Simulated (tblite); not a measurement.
# C3H4BCl (SMILES BC1(Cl)C=C1): GFN1-xTB

Wanted: a geometry optimisation of C3H4BCl. Input form: a Python script.

Program for the calculation: tblite 0.8.0.

18 further runs of the same task are left out: 18 set aside as unsound or not needed.

## 1. Starting point

C3H4BCl has 9 atoms, charge 0, and is taken as a singlet. SMILES: `BC1(Cl)C=C1`. The coordinates come from a GFN2-xTB relaxation. The run starts from this shape.

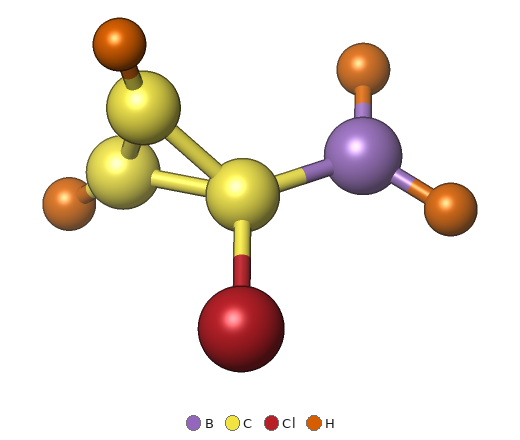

Viewed from a chosen angle; boron purple, carbon yellow, chlorine red, hydrogen orange.

## 2. A geometry optimisation at GFN1-xTB

The input, molecule.xyz:

```xyz
9
start geometry
B      0.291130     0.637730    -1.303110
C      0.395380    -0.016150     0.075330
Cl     2.052450    -0.253580     0.767860
C     -0.607620    -1.033740     0.594240
C     -0.670650     0.129290     1.148340
H      1.240320     0.976160    -1.887810
H     -0.780670     0.788270    -1.742710
H     -0.881530    -2.052980     0.488770
H     -1.038800     0.825000     1.859100
```

The input, xtb_job.py:

```python
import json
import numpy as np
from tblite.interface import Calculator
from tblite.interface import symbols_to_numbers
from scipy.optimize import minimize

symbols = list(map(str, np.loadtxt("molecule.xyz", skiprows=2, usecols=0, dtype=str, ndmin=1)))
numbers = np.array(symbols_to_numbers(symbols))
positions = np.loadtxt("molecule.xyz", skiprows=2, usecols=(1, 2, 3), ndmin=2) / 0.529177210903

xtb = Calculator("GFN1-xTB", numbers, positions, charge=0, uhf=0)
xtb.set("verbosity", 0)
xtb.set("accuracy", 0.01)
last, frames, energies, grads = [None], [], [], []

def fun(x):
    xtb.update(x.reshape(-1, 3))
    last[0] = xtb.singlepoint(last[0])
    return float(last[0].get('energy')), last[0].get('gradient').ravel()

def show(x):
    e, g = fun(x)
    frames.append(x.reshape(-1, 3).tolist())
    energies.append(e)
    grads.append(g.reshape(-1, 3).tolist())
    print(f"{len(energies) - 1:4d} {e:16.9f} {np.abs(g).max():12.3e} {np.linalg.norm(g):12.3e}")

print("step      energy/Eh       max grad     grad norm")
show(positions.ravel())
opt = minimize(fun, positions.ravel(), jac=True, method="BFGS", callback=show, options={"gtol": 3e-05, "maxiter": 500})
print("converged:", opt.success, "-", opt.message)
fun(opt.x)
res = last[0]
final = opt.x.reshape(-1, 3)
print("final geometry (angstrom)")
for s, p in zip(symbols, final * 0.529177210903):
    print(f"{s:<2} {p[0]:12.6f} {p[1]:12.6f} {p[2]:12.6f}")
print(f"total energy: {res.get('energy') * 27.211386:.8f} eV")
eps = np.atleast_2d(res.get("orbital-energies")) * 27.211386
occ = np.atleast_2d(res.get("orbital-occupations"))
filled = occ.sum(axis=0) if eps.shape[0] == 1 else occ[0]
homo = np.nonzero(filled > 0.5)[0].max()
print("  MO   occupation   energy/eV")
for i in range(max(0, homo - 4), min(eps.shape[1], homo + 5)):
    print(f"{i + 1:4d} {filled[i]:10.4f} {eps[0, i]:12.4f}")
mu = res.get("dipole") * 2.541746
print(f"dipole: {np.linalg.norm(mu):.4f} D, components " + " ".join(f"{c:.4f}" for c in mu))
q = res.get("charges")
print("Charges:", " ".join(f"{s}{i + 1}={c:+.4f}" for i, (s, c) in enumerate(zip(symbols, q))))
out = {k: np.asarray(res.get(k)).tolist() for k in ("energy", "gradient", "charges", "dipole", "orbital-energies", "orbital-occupations")}
out.update(symbols=symbols, positions=(positions * 0.529177210903).tolist(), final=final.tolist(), frames=frames, step_energies=energies, grads=grads, success=bool(opt.success))
json.dump(out, open("results.json", "w"))
```

Started as:

```console
$ python xtb_job.py
```

Standard output:

```text
step      energy/Eh       max grad     grad norm
   0    -14.017198022    1.149e-02    2.178e-02
   1    -14.017540323    6.339e-03    1.373e-02
   2    -14.017725283    4.767e-03    8.686e-03
   3    -14.017756917    1.751e-03    3.083e-03
   4    -14.017767089    1.218e-03    2.525e-03
   5    -14.017779516    1.172e-03    2.268e-03
   6    -14.017785926    9.342e-04    2.074e-03
   7    -14.017793321    8.615e-04    1.693e-03
   8    -14.017797149    5.695e-04    1.361e-03
   9    -14.017800013    5.016e-04    1.267e-03
  10    -14.017803044    7.483e-04    1.414e-03
  11    -14.017806999    9.471e-04    1.531e-03
  12    -14.017810369    6.448e-04    1.240e-03
  13    -14.017812178    3.370e-04    7.824e-04
  14    -14.017812997    3.455e-04    6.009e-04
  15    -14.017813567    2.491e-04    5.402e-04
  16    -14.017813990    1.722e-04    4.324e-04
  17    -14.017814240    2.040e-04    3.408e-04
  18    -14.017814438    1.859e-04    3.570e-04
  19    -14.017814723    3.036e-04    4.610e-04
  20    -14.017815156    3.459e-04    5.629e-04
  21    -14.017815649    2.437e-04    5.205e-04
  22    -14.017815976    1.760e-04    3.403e-04
  23    -14.017816124    1.008e-04    2.300e-04
  24    -14.017816204    7.946e-05    2.124e-04
  25    -14.017816282    6.972e-05    2.129e-04
  26    -14.017816363    1.097e-04    2.066e-04
  27    -14.017816436    1.018e-04    1.806e-04
  28    -14.017816482    6.478e-05    1.287e-04
  29    -14.017816502    2.899e-05    7.522e-05
converged: True - Optimization terminated successfully.
final geometry (angstrom)
B      0.288974     0.628149    -1.280903
C      0.411077    -0.022038     0.092021
Cl     2.063518    -0.248677     0.757471
C     -0.602491    -1.030507     0.586402
C     -0.666787     0.134002     1.142243
H      1.241852     0.973910    -1.887810
H     -0.794787     0.783492    -1.735112
H     -0.890951    -2.051899     0.474647
H     -1.050395     0.833567     1.851051
total energy: -381.44421571 eV
  MO   occupation   energy/eV
   9     2.0000     -13.6889
  10     2.0000     -12.6736
  11     2.0000     -12.2504
  12     2.0000     -12.0534
  13     2.0000     -11.8852
  14     0.0000      -7.8912
  15     0.0000      -7.2645
  16     0.0000      -5.1407
  17     0.0000      -3.4134
dipole: 2.8358 D, components -2.7371 -0.4365 0.5995
Charges: B1=+0.1793 C2=+0.0517 Cl3=-0.2112 C4=-0.0048 C5=-0.0047 H6=-0.0687 H7=-0.0826 H8=+0.0705 H9=+0.0705
```

Run time: 1.9 s. Hardware: 1 thread of Intel Xeon at 2.50GHz (Skylake/Cascade Lake), shared host; peak memory 0.084 GiB.

The path in brief:

| step | energy from the first frame kept (eV) | largest force (eV/Å) |
| --- | --- | --- |
| 0 | 0.0000 | 0.6513 |
| 2 | -0.0143 | 0.2694 |
| 4 | -0.0155 | 0.0677 |
| 6 | -0.0160 | 0.0537 |
| 8 | -0.0163 | 0.0332 |
| 10 | -0.0165 | 0.0395 |
| 12 | -0.0167 | 0.0333 |
| 14 | -0.0167 | 0.0221 |
| 16 | -0.0168 | 0.0105 |
| 18 | -0.0168 | 0.0102 |
| 20 | -0.0168 | 0.0180 |
| 22 | -0.0168 | 0.0100 |
| 24 | -0.0168 | 0.0054 |
| 26 | -0.0168 | 0.0058 |
| 28 | -0.0168 | 0.0037 |
| 29 | -0.0168 | 0.0020 |

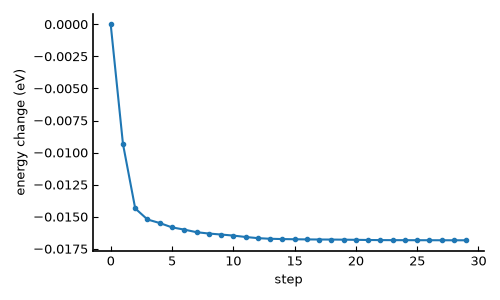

Energy along the run.

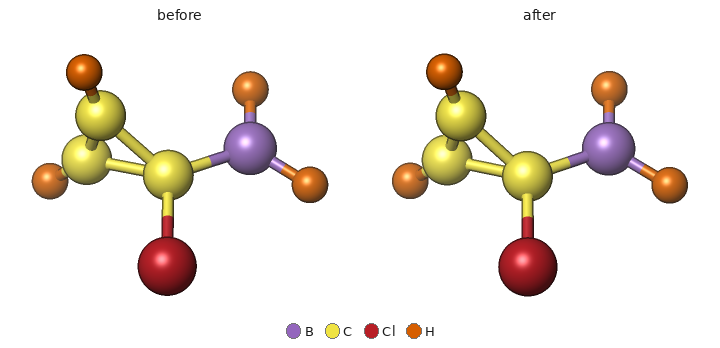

Before and after, at one scale.

After the run. Bond lengths: B1–C2 1.524 Å, C2–Cl3 1.796 Å, C2–C4 1.513 Å, C2–C5 1.513 Å, C4–C5 1.292 Å, B1–H6 1.181 Å, B1–H7 1.185 Å, C4–H8 1.067 Å, C5–H9 1.067 Å. Some angles: B1–C2–Cl3 117.5°, B1–C2–C4 121.7°, B1–C2–C5 121.6°, Cl3–C2–C4 114.3°, Cl3–C2–C5 114.3°, C4–C2–C5 50.6°, C2–C4–C5 64.7°, C2–C5–C4 64.7°, C2–B1–H6 121.5°, C2–B1–H7 118.3°.

## 3. Results

Level: GFN1-xTB.

```
               quantity         value
total energy at the end  -14.01782 Eh
          dipole moment        2.84 D
            HOMO energy     -11.89 eV
            LUMO energy      -7.89 eV
          HOMO–LUMO gap       3.99 eV
```

At the final geometry: Bond lengths: B1–C2 1.524 Å, C2–Cl3 1.796 Å, C2–C4 1.513 Å, C2–C5 1.513 Å, C4–C5 1.292 Å, B1–H6 1.181 Å, B1–H7 1.185 Å, C4–H8 1.067 Å, C5–H9 1.067 Å. Some angles: B1–C2–Cl3 117.5°, B1–C2–C4 121.7°, B1–C2–C5 121.6°, Cl3–C2–C4 114.3°, Cl3–C2–C5 114.3°, C4–C2–C5 50.6°, C2–C4–C5 64.7°, C2–C5–C4 64.7°, C2–B1–H6 121.5°, C2–B1–H7 118.3°. The optimisation took 29 steps and changed the energy by -0.017 eV. Mulliken charges run from -0.21 on Cl3 to +0.18 on B1.
